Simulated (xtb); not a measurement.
# Frequency calculation of CH7BO2Si (part 1 of 2)

The run: frequency calculation of CH7BO2Si. Method and program: GFN2-xTB (xtb 6.7.1 later snapshot).

The geometry was optimised with GFN2-xTB.

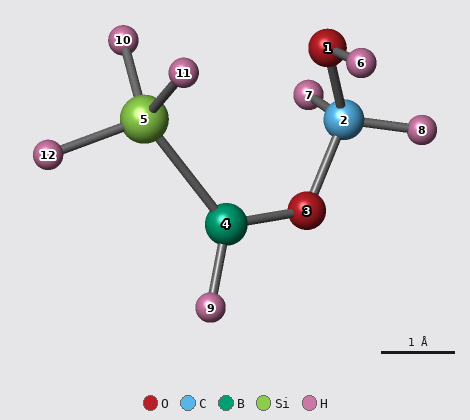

**Figure 1.** The input geometry (ball-and-stick view, seen at a tilt; atoms are numbered from 1 in the order of the input). Bond lengths as drawn: B–H 1.18 Å, B–O 1.34 Å, B–Si 1.97 Å, C–H 1.10 Å, C–O 1.38 to 1.40 Å, H–O 0.96 Å and H–Si 1.47 Å.

## The input (struc.tmol)
```
$coord
     -2.184561194590      0.846635098355      1.821091271779  o
     -3.020028011548      0.314242557264     -0.600914010370  c
     -1.163636655761      0.595509393653     -2.471402723047  o
      1.298733176410      0.142258582662     -2.119497924119  b
      2.808000740365     -0.993788071679      1.096589172859  si
     -1.717326410276      2.603324503807      1.952483929225  h
     -3.660002660914     -1.658215777098     -0.568618590900  h
     -4.608493997386      1.540807092975     -1.155832086866  h
      2.453185763205      0.505067101329     -3.987964629843  h
      1.430447087297     -3.025716087183      2.389426403761  h
      3.133770626989      1.038593478094      2.973257289964  h
      5.375628317678     -2.013030754258      0.735462510443  h
$end
```

Hardware: 1 thread of Arm Neoverse V1, 24 GiB of memory available, shared host.

Launch command:
```bash
xtb --raman --hess --ptb -- struc.tmol > xtb.out 2> xtb.err
```

## Log
```
* xtb version 6.7.1
   ID    Z sym.   atoms
    1    8 o      1, 3
    2    6 c      2
    3    5 b      4
    4   14 si     5
    5    1 h      6-12

           -------------------------------------------------
          |                Calculation Setup                |
           -------------------------------------------------

          program call               : xtb --raman --hess --ptb -- struc.tmol
          coordinate file            : struc.tmol
          omp threads                :                     1

           -------------------------------------------------
          |                 G F N 2 - x T B                 |
           -------------------------------------------------

      * Hamiltonian:
        H0-scaling (s, p, d)           1.850000    2.230000    2.230000
        zeta-weighting                 0.500000
      * Dispersion:
        s8                             2.700000
        a1                             0.520000
        a2                             5.000000
        s9                             5.000000
      * Repulsion:
        kExp                           1.500000    1.000000
        rExp                           1.000000
      * Coulomb:
        alpha                          2.000000
        third order                    shell-resolved
        anisotropic                    true
        a3                             3.000000
        a5                             4.000000
        cn-shift                       1.200000
        cn-exp                         4.000000
        max-rad                        5.000000

          ...................................................
          :                      SETUP                      :
          :.................................................:
          :  # basis functions                  33          :
          :  # atomic orbitals                  32          :
          :  # shells                           18          :
          :  # electrons                        30          :
          :  max. iterations                   250          :
          :  Hamiltonian                  GFN2-xTB          :
          :  restarted?                      false          :
          :  GBSA solvation                  false          :
          :  PC potential                    false          :
          :  electronic temp.          300.0000000     K    :
          :  accuracy                    1.0000000          :
          :  -> integral cutoff          0.2500000E+02      :
          :  -> integral neglect         0.1000000E-07      :
          :  -> SCF convergence          0.1000000E-05 Eh   :
          :  -> wf. convergence          0.1000000E-03 e    :
          :  Broyden damping             0.4000000          :
          :  net charge                          0          :
          :  unpaired electrons                  0          :
          ...................................................

 iter      E             dE          RMSdq      gap      omega  full diag
   1    -16.7908790 -0.167909E+02  0.785E+00    3.92       0.0  T
   2    -16.9308241 -0.139945E+00  0.535E+00    3.15       1.0  T
   3    -16.9377728 -0.694863E-02  0.274E+00    3.47       1.0  T
   4    -16.9368626  0.910208E-03  0.203E+00    3.26       1.0  T
   5    -16.9492157 -0.123532E-01  0.912E-01    3.40       1.0  T
   6    -16.9505559 -0.134019E-02  0.200E-01    3.46       1.0  T
   7    -16.9505099  0.460361E-04  0.142E-01    3.45       1.0  T
   8    -16.9505793 -0.694567E-04  0.212E-02    3.46       1.4  T
   9    -16.9505807 -0.136704E-05  0.574E-03    3.46       5.0  T
  10    -16.9505806  0.965946E-07  0.601E-03    3.46       4.8  T
  11    -16.9505807 -0.116305E-06  0.140E-03    3.46      20.7  T
  12    -16.9505807 -0.606832E-08  0.313E-04    3.46      92.2  T
  13    -16.9505807 -0.190369E-09  0.111E-04    3.46     260.7  T

   *** convergence criteria satisfied after 13 iterations ***

         #    Occupation            Energy/Eh            Energy/eV
      -------------------------------------------------------------
         1        2.0000           -0.7302036             -19.8699
       ...           ...                  ...                  ...
         9        2.0000           -0.4946150             -13.4592
        10        2.0000           -0.4800812             -13.0637
        11        2.0000           -0.4602986             -12.5254
        12        2.0000           -0.4500060             -12.2453
        13        2.0000           -0.4099662             -11.1557
        14        2.0000           -0.4029187             -10.9640
        15        2.0000           -0.3617428              -9.8435 (HOMO)
        16                         -0.2345766              -6.3832 (LUMO)
        17                         -0.1517239              -4.1286
        18                         -0.1336675              -3.6373
        19                         -0.1263481              -3.4381
        20                         -0.0705081              -1.9186
       ...                                ...                  ...
        32                          0.7689011              20.9229
      -------------------------------------------------------------
                  HL-Gap            0.1271661 Eh            3.4604 eV
             Fermi-level           -0.2981597 Eh           -8.1133 eV

 SCC (total)                   0 d,  0 h,  0 min,  0.006 sec
 SCC setup                      ...        0 min,  0.000 sec (  1.251%)
 Dispersion                     ...        0 min,  0.000 sec (  0.753%)
 classical contributions        ...        0 min,  0.000 sec (  0.163%)
 integral evaluation            ...        0 min,  0.001 sec ( 12.713%)
 iterations                     ...        0 min,  0.003 sec ( 59.243%)
 molecular gradient             ...        0 min,  0.001 sec ( 24.528%)
 printout                       ...        0 min,  0.000 sec (  1.094%)

         :::::::::::::::::::::::::::::::::::::::::::::::::::::
         ::                     SUMMARY                     ::
         :::::::::::::::::::::::::::::::::::::::::::::::::::::
         :: total energy             -16.826167613111 Eh    ::
         :: gradient norm              0.000033744174 Eh/a0 ::
         :: HOMO-LUMO gap              3.460366852189 eV    ::
         ::.................................................::
         :: SCC energy               -16.950571987649 Eh    ::
         :: -> isotropic ES            0.063606569229 Eh    ::
         :: -> anisotropic ES          0.005835937604 Eh    ::
         :: -> anisotropic XC         -0.001537378008 Eh    ::
         :: -> dispersion             -0.006890185802 Eh    ::
         :: repulsion energy           0.124404374538 Eh    ::
         :: add. restraining           0.000000000000 Eh    ::
         :: total charge              -0.000000000000 e     ::
         :::::::::::::::::::::::::::::::::::::::::::::::::::::

           -------------------------------------------------
          |                Numerical Hessian                |
           -------------------------------------------------
step length          :   0.00500
SCC accuracy         :   0.30000
Hessian scale factor :   1.00000
frozen atoms in %    :   0.00000    0
RMS gradient         :   0.00003
estimated CPU  time      0.00 min
Hessian matrix computed using GFN2-xTB.

           -------------------------------------------------
          |                      P T B                      |
           -------------------------------------------------

                              @@@ @

Calculating vibrational intensities using PTB ...
estimated CPU  time      0.05 min
... done.

writing file <hessian>, containing the non-mass-weighted Hessian matrix in atomic units (Eₕ/Bohr²).

 projected vibrational frequencies (cm⁻¹)
eigval :       -0.00    -0.00    -0.00    -0.00     0.00     0.00
eigval :       65.27   139.08   187.77   274.78   333.11   433.26
eigval :      474.73   509.43   594.88   695.85   715.18   798.67
eigval :      843.94   854.48   910.87  1007.07  1083.29  1110.54
eigval :     1198.78  1270.16  1306.50  1366.12  1467.58  2165.67
eigval :     2178.25  2223.65  2578.61  2869.26  2931.63  3529.80
           -------------------------------------------------
          |                Property Printout                |
           -------------------------------------------------

    * Orbital Energies and Occupations

         #    Occupation            Energy/Eh            Energy/eV
      -------------------------------------------------------------
         1        2.0000           -0.7302034             -19.8698
       ...           ...                  ...                  ...
         3        2.0000           -0.6921194             -18.8335
         4        2.0000           -0.6575409             -17.8926
         5        2.0000           -0.6208895             -16.8953
         6        2.0000           -0.5835314             -15.8787
         7        2.0000           -0.5779088             -15.7257
         8        2.0000           -0.5386937             -14.6586
         9        2.0000           -0.4946148             -13.4592
        10        2.0000           -0.4800809             -13.0637
        11        2.0000           -0.4602985             -12.5254
        12        2.0000           -0.4500060             -12.2453
        13        2.0000           -0.4099660             -11.1557
        14        2.0000           -0.4029185             -10.9640
        15        2.0000           -0.3617428              -9.8435 (HOMO)
        16                         -0.2345767              -6.3832 (LUMO)
        17                         -0.1517236              -4.1286
        18                         -0.1336672              -3.6373
        19                         -0.1263479              -3.4381
        20                         -0.0705078              -1.9186
        21                         -0.0375313              -1.0213
        22                          0.0611407               1.6637
        23                          0.0656044               1.7852
        24                          0.1209400               3.2909
        25                          0.1423424               3.8733
        26                          0.2205326               6.0010
       ...                                ...                  ...
        32                          0.7689014              20.9229
      -------------------------------------------------------------
                  HL-Gap            0.1271661 Eh            3.4604 eV
             Fermi-level           -0.2981598 Eh           -8.1133 eV

     #   Z          covCN         q      C6AA      α(0)
     1   8          1.658    -0.418    21.198     6.215
     2   6          3.566     0.210    18.020     6.182
     3   8          1.639    -0.330    19.553     5.969
     4   5          2.676     0.252    17.779     7.088
     5  14          3.684     0.375   100.410    19.197
     6   1          0.805     0.308     0.697     1.311
     7   1          0.924     0.057     2.238     2.339
     8   1          0.923     0.035     2.519     2.482
     9   1          0.936    -0.109     5.894     3.796
    10   1          0.917    -0.114     6.071     3.854
    11   1          0.915    -0.125     6.532     3.998
    12   1          0.915    -0.140     7.189     4.194

 Mol. C6AA /au·bohr⁶  :       1696.041161
 Mol. C8AA /au·bohr⁸  :      48971.022538
 Mol. α(0) /au        :         66.624130

Wiberg/Mayer (AO) data.
largest (>0.10) Wiberg bond orders for each atom

 ---------------------------------------------------------------------------
     #   Z sym  total        # sym  WBO       # sym  WBO       # sym  WBO
```
